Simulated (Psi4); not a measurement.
**AlNH2Cl (SMILES [NH2][Al][Cl]): UB2PLYP/aug-pcseg-0 (density fitting, density fitting for correlation, sweep point 1)**

Aim: the vertical ionisation energy of AlNH2Cl at UB2PLYP/aug-pcseg-0 (density fitting, density fitting for correlation, sweep point 1), from 2 runs. 

The calculation is run with Psi4 1.11.

## (1) The molecule

AlNH2Cl has 5 atoms, charge 0, and is taken as a doublet. SMILES: `[NH2][Al][Cl]`. The coordinates come from a PBE0-D4/def2-TZVP relaxation. This is one conformer, not always the lowest.

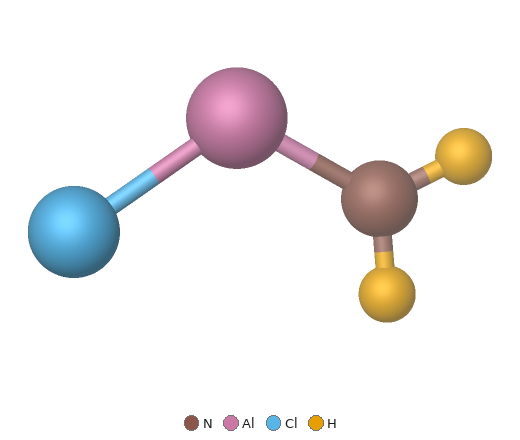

Viewed from a chosen angle; nitrogen brown, aluminium pink, chlorine blue, hydrogen amber.

## (2) A single-point energy at UB2PLYP/aug-pcseg-0 (density fitting, density fitting for correlation, sweep point 1)

Contents of input.inp:

```
memory 1600 MB

molecule geom {
  0 2
  N     -0.549400     0.461700    -0.232000
  Al     0.402600    -0.291600     1.049100
  Cl     1.907000    -1.649700     0.440800
  H     -1.293600     1.123300    -0.083500
  H     -0.416600     0.282700    -1.215900
  symmetry c1
}

set {
  basis                aug-pcseg-0
  reference            uks
  puream               true
  scf_type             df
  dft_radial_points    99
  dft_spherical_points 590
  num_frozen_docc      11
  maxiter              150
}

energy('b2plyp')
```

The run is started by

```
psi4 -i input.inp -o input.out -n 1
```

input.out:

```text
Psi4 1.11 release

   => Loading Basis Set <=

    Name: AUG-PCSEG-0
    Role: ORBITAL
    Keyword: BASIS

         ---------------------------------------------------------
                                   SCF
                              UKS Reference
                        1 Threads,   1525 MiB Core
         ---------------------------------------------------------

  ==> Geometry <==

    Molecular point group: c1
    Full point group: C1

    Geometry (in Angstrom), charge = 0, multiplicity = 2:

       Center              X                  Y                   Z               Mass
    ------------   -----------------  -----------------  -----------------  -----------------
         N           -1.423226745413     1.201399449377    -0.734279924263    14.003074004430
         AL          -0.471226745413     0.448099449377     0.546820075737    26.981538530000
         CL           1.033173254587    -0.910000550623    -0.061479924263    34.968852682000
         H           -2.167426745413     1.862999449377    -0.585779924263     1.007825032230
         H           -1.290426745413     1.022399449377    -1.718179924263     1.007825032230

  Running in c1 symmetry.

  Rotational constants: A =      0.93283  B =      0.12195  C =      0.10785 [cm^-1]
  Rotational constants: A =  27965.66062  B =   3655.97428  C =   3233.28432 [MHz]
  Nuclear repulsion =  119.524169334353630

  Charge       = 0
  Multiplicity = 2
  Electrons    = 39
  Nalpha       = 20
  Nbeta        = 19

  ==> Algorithm <==

  SCF Algorithm Type is DF.
  DIIS enabled.
  MOM disabled.
  Fractional occupation disabled.
  Guess Type is SAD.
  Energy threshold   = 1.00e-06
  Density threshold  = 1.00e-06
  Integral threshold = 1.00e-12

  ==> Primary Basis <==

  Basis Set: AUG-PCSEG-0
    Blend: AUG-PCSEG-0
    Number of shells: 31
    Number of basis functions: 53
    Number of Cartesian functions: 53
    Spherical Harmonics?: true
    Max angular momentum: 1

  ==> DFT Potential <==

   => LibXC <=

    Version 7.1.2

   => Composite Functional: B2PLYP <=

    B2PLYP Double Hybrid Exchange-Correlation Functional

    Deriv               =              1
    GGA                 =           TRUE
    Meta                =          FALSE

    Exchange Hybrid     =           TRUE
    MP2 Hybrid          =           TRUE

   => Exchange Functionals <=

    0.4700     XC_GGA_X_B88

   => Exact (HF) Exchange <=

    0.5300               HF

   => Correlation Functionals <=

    0.7300     XC_GGA_C_LYP

   => MP2 Correlation <=

    0.2700       MP2

   => LibXC Density Thresholds  <==

    XC_GGA_C_LYP:  1.00E-14
    XC_GGA_X_B88:  1.00E-15

   => Molecular Quadrature <=

    Radial Scheme          =       TREUTLER
    Pruning Scheme         =           NONE
    Nuclear Scheme         =       TREUTLER

    Blocking Scheme        =         OCTREE
    BS radius alpha        =              1
    Pruning alpha          =              1
    Radial Points          =             99
    Spherical Points       =            590
    Total Points           =         282776
    Total Blocks           =           2146
    Max Points             =            256
    Max Functions          =             51
    Weights Tolerance      =       1.00E-15

   => Loading Basis Set <=

    Name: (AUG-PCSEG-0 AUX)
    Role: JKFIT
    Keyword: DF_BASIS_SCF

  ==> Integral Setup <==

  DFHelper Memory: AOs need 0.009 GiB; user supplied 0.773 GiB.
  SCF_SUBTYPE=INCORE selected. In-core MEM_DF algorithm will be used.
  Using in-core AOs.

  ==> MemDFJK: Density-Fitted J/K Matrices <==

    J tasked:                   Yes
    K tasked:                   Yes
    wK tasked:                   No
    Memory [MiB]:               791
    Algorithm:                 Core
    Schwarz Cutoff:           1E-12
    Mask sparsity (%):       2.0648
    Fitting Condition:        1E-10

   => Auxiliary Basis Set <=

  Basis Set: (AUG-PCSEG-0 AUX)
    Blend: DEF2-UNIVERSAL-JKFIT
    Number of shells: 113
    Number of basis functions: 369
    Number of Cartesian functions: 443
    Spherical Harmonics?: true
    Max angular momentum: 4

  Cached 100.0% of DFT collocation blocks in 0.345 [GiB].

  Minimum eigenvalue in the overlap matrix is 3.1101090202E-03.
  Reciprocal condition number of the overlap matrix is 4.3177821233E-04.
    Using symmetric orthogonalization.

  ==> Pre-Iterations <==

  SCF Guess: Superposition of Atomic Densities via on-the-fly atomic UHF (no occupation information).

   -------------------------
    Irrep   Nso     Nmo
   -------------------------
     A         53      53
   -------------------------
    Total      53      53
   -------------------------

  ==> Iterations <==

                           Total Energy        Delta E     RMS |[F,P]|

   @DF-UKS iter SAD:  -756.66560602523725   -7.56666e+02   0.00000e+00
   @DF-UKS iter   1:  -756.96994956034257   -3.04344e-01   1.49137e-02 DIIS/ADIIS
   @DF-UKS iter   2:  -756.82548017764088    1.44469e-01   1.69340e-02 DIIS/ADIIS
   @DF-UKS iter   3:  -757.23333346927416   -4.07853e-01   1.42132e-03 DIIS/ADIIS
   @DF-UKS iter   4:  -757.23617869439511   -2.84523e-03   5.62719e-04 DIIS/ADIIS
   @DF-UKS iter   5:  -757.23665899556352   -4.80301e-04   5.60791e-05 DIIS
   @DF-UKS iter   6:  -757.23667650212701   -1.75066e-05   1.72226e-05 DIIS
   @DF-UKS iter   7:  -757.23667858247643   -2.08035e-06   4.85903e-06 DIIS
   @DF-UKS iter   8:  -757.23667872929650   -1.46820e-07   1.20362e-06 DIIS
   @DF-UKS iter   9:  -757.23667873974910   -1.04526e-08   4.24534e-07 DIIS
  Energy and wave function converged.

  ==> Post-Iterations <==

   Electrons on quadrature grid:
      Nalpha   =   20.0000002393 ; deviation = 2.393e-07
      Nbeta    =   19.0000001966 ; deviation = 1.966e-07
      Ntotal   =   39.0000004359 ; deviation = 4.359e-07

   @Spin Contamination Metric:   1.737019300E-03
   @S^2 Expected:                7.500000000E-01
   @S^2 Observed:                7.517370193E-01
   @S   Expected:                5.000000000E-01
   @S   Observed:                5.000000000E-01

    Orbital Energies [Eh]
    ---------------------

    Alpha Occupied:

       1A   -102.847932     2A    -57.083530     3A    -14.840202
       4A     -9.778984     5A     -7.558358     6A     -7.552386
       7A     -7.552379     8A     -4.448246     9A     -2.977068
      10A     -2.974578    11A     -2.973510    12A     -0.967515
      13A     -0.920087    14A     -0.573329    15A     -0.536846
      16A     -0.448452    17A     -0.392611    18A     -0.389736
      19A     -0.342294    20A     -0.270688

    Alpha Virtual:

      21A     -0.013096    22A      0.009060    23A      0.023951
      24A      0.031553    25A      0.056971    26A      0.059472
      27A      0.061457    28A      0.117861    29A      0.137634
      30A      0.151235    31A      0.164336    32A      0.169807
      33A      0.191914    34A      0.195046    35A      0.216925
      36A      0.222810    37A      0.239959    38A      0.275977
      39A      0.302280    40A      0.330997    41A      0.674024
      42A      0.697502    43A      0.797794    44A      1.007317
      45A      1.063991    46A      1.080387    47A      1.168652
      48A      1.250112    49A      1.277341    50A      1.316859
      51A      1.408947    52A      1.464279    53A      1.533657

    Beta Occupied:

       1A   -102.846813     2A    -57.078251     3A    -14.837896
       4A     -9.777883     5A     -7.555250     6A     -7.551855
       7A     -7.551113     8A     -4.440515     9A     -2.970899
      10A     -2.970481    11A     -2.965169    12A     -0.962959
      13A     -0.912685    14A     -0.570679    15A     -0.521008
      16A     -0.432338    17A     -0.390270    18A     -0.383692
      19A     -0.342138

    Beta Virtual:

      20A     -0.077392    21A      0.006664    22A      0.013860
      23A      0.027975    24A      0.040638    25A      0.060061
      26A      0.062552    27A      0.066861    28A      0.132076
      29A      0.149545    30A      0.151785    31A      0.164274
      32A      0.172220    33A      0.192094    34A      0.195612
      35A      0.224385    36A      0.227496    37A      0.242017
      38A      0.279474    39A      0.317459    40A      0.342066
      41A      0.685293    42A      0.713830    43A      0.812309
      44A      1.009527    45A      1.067489    46A      1.080634
      47A      1.171163    48A      1.251177    49A      1.281577
      50A      1.321934    51A      1.409383    52A      1.468103
      53A      1.540173

    Final Occupation by Irrep:
              A
    DOCC [    19 ]
    SOCC [     1 ]
    NA   [    20 ]
    NB   [    19 ]

  @DF-UKS Final Energy:  -757.23667873974910

   => Energetics <=

    Nuclear Repulsion Energy =            119.5241693343536298
    One-Electron Energy =               -1284.4425630261855531
    Two-Electron Energy =                 433.6924012647774020
    DFT Exchange-Correlation Energy =     -26.0106863126945562
    Empirical Dispersion Energy =           0.0000000000000000
    VV10 Nonlocal Energy =                  0.0000000000000000
    Total Energy =                       -757.2366787397490953

  UHF NO Occupations:
  HONO-2 :   18  A 1.9996214
  HONO-1 :   19  A 1.9995982
  HONO-0 :   20  A 1.0000000
  LUNO+0 :   21  A 0.0004018
  LUNO+1 :   22  A 0.0003786
  LUNO+2 :   23  A 0.0000699
  LUNO+3 :   24  A 0.0000076

Computation Completed

Properties will be evaluated at   0.000000,   0.000000,   0.000000 [a0]

Properties computed using the SCF density matrix

 Multipole Moments:

 ------------------------------------------------------------------------------------
     Multipole            Electronic (a.u.)      Nuclear  (a.u.)        Total (a.u.)
 ------------------------------------------------------------------------------------

 L = 1.  Multiply by 2.5417464519 to convert [e a0] to [Debye]
 Dipole X            :          2.7348289           -3.7462745           -1.0114455
 Dipole Y            :         -2.2198391            3.1189524            0.8991133
 Dipole Z            :          2.8018573           -2.6086102            0.1932471
 Magnitude           :                                                    1.3670301

 ------------------------------------------------------------------------------------

	total time  =         11 seconds =       0.18 minutes

   => Loading Basis Set <=

    Name: (AUG-PCSEG-0 AUX)
    Role: RIFIT
    Keyword: DF_BASIS_MP2

	 --------------------------------------------------------
	                          DF-MP2
	      2nd-Order Density-Fitted Moller-Plesset Theory
	              UMP2 Wavefunction,   1 Threads

	 --------------------------------------------------------

	 --------------------------------------------------------
	                 NBF =    53, NAUX =   200
	 --------------------------------------------------------
	   CLASS    FOCC     OCC    AOCC    AVIR     VIR    FVIR
	   ALPHA      11      20       9      33      33       0
	    BETA      11      19       8      34      34       0
	 --------------------------------------------------------

	-----------------------------------------------------------
	 ==================> DF-MP2 Energies <====================
	-----------------------------------------------------------
	 Reference Energy          =    -757.2366787397490953 [Eh]
	 Singles Energy            =      -0.0000000000000000 [Eh]
	 Same-Spin Energy          =      -0.0569561813077785 [Eh]
	 Opposite-Spin Energy      =      -0.1761918946385314 [Eh]
	 Correlation Energy        =      -0.2331480759463098 [Eh]
	 Total Energy              =    -757.4698268156954555 [Eh]
	-----------------------------------------------------------
	 ================> DF-SCS-MP2 Energies <==================
	-----------------------------------------------------------
	 SCS Same-Spin Scale       =       0.3333333333333333 [-]
	 SCS Opposite-Spin Scale   =       1.2000000000000000 [-]
	 SCS Same-Spin Energy      =      -0.0189853937692595 [Eh]
	 SCS Opposite-Spin Energy  =      -0.2114302735662376 [Eh]
	 SCS Correlation Energy    =      -0.2304156673354971 [Eh]
	 SCS Total Energy          =    -757.4670944070845735 [Eh]
	-----------------------------------------------------------

    B2PLYP Energy Summary
    ---------------------
    DFT Reference Energy                  =  -757.2366787397490953
    Scaled MP2 Correlation                =    -0.0629499805055037
    @Final double-hybrid DFT total energy =  -757.2996287202546455

	total time  =          0 seconds =       0.00 minutes

    Psi4 run time: 0:00:11.65
```

Run time: 14 s. Hardware: 1 thread of Intel Xeon Platinum 8259CL at 2.50GHz (Skylake/Cascade Lake), shared host; peak memory 0.58 GiB.

(Continued in part 2 of 2.)
